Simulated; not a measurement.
# Bi₂Te₂S and Bi₂Te₂Se side by side

Bi₂Te₂S and Bi₂Te₂Se in single layers of one structure, both calculated with the PBE functional. They differ in one element alone, S and Se, which stand in one column of the periodic table. Each panel has its zero at its own valence-band top.

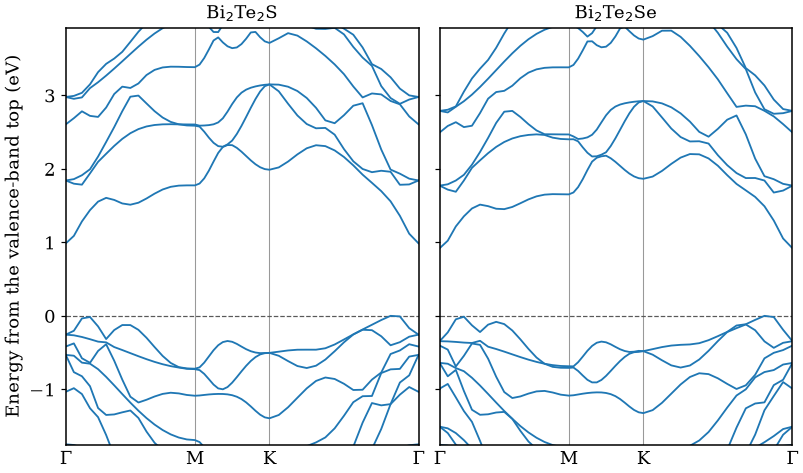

| compound | a (Å) | gap on the path (eV) | kind | valence top | conduction bottom |
| --- | --- | --- | --- | --- | --- |
| Bi₂Te₂S | 4.23 | 0.99 | indirect | between Γ and K (about 19 % of the way from Γ) | Γ |
| Bi₂Te₂Se | 4.27 | 0.92 | indirect | between Γ and K (about 19 % of the way from Γ) | Γ |

From Bi₂Te₂S to Bi₂Te₂Se the gap falls, from 0.99 to 0.92 eV. Both gaps are indirect on this path. Spin–orbit coupling is left out, which matters most for the heaviest of them.

Run times and hardware (SCF, bands and DOS, PBE-D3(BJ), 5 atoms, k-mesh 12×12×1, cutoff 420 eV), on shared hosts:

| formula | hardware | wall time |
| --- | --- | --- |
| Bi2Te2S | 2 threads of Arm Neoverse V1 | 40 s |
| Bi2Te2Se | 4 threads of Intel Xeon 6975P-C (Granite Rapids) | 10 s |
